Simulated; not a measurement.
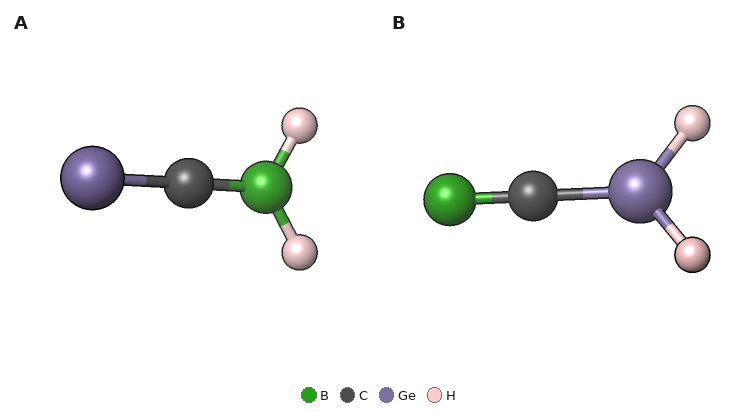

2 stationary structures of one formula. The species is neutral and a spin doublet. Geometries: PBE-D4/def2-SVP. Electronic energies: PBE-D4/def2-SVP, without zero-point energy. No frequency run is at hand to confirm each as a minimum.

**Which is lowest in energy, and by how much?**

A is lowest; B lies 2.424 eV above it.

Of two timed runs behind this (inputs of 5 atoms), the shorter took 12 s of wall time and the longer 15 s, on 2 threads of Arm Neoverse V2. The hosts were shared, and the program was a development build.
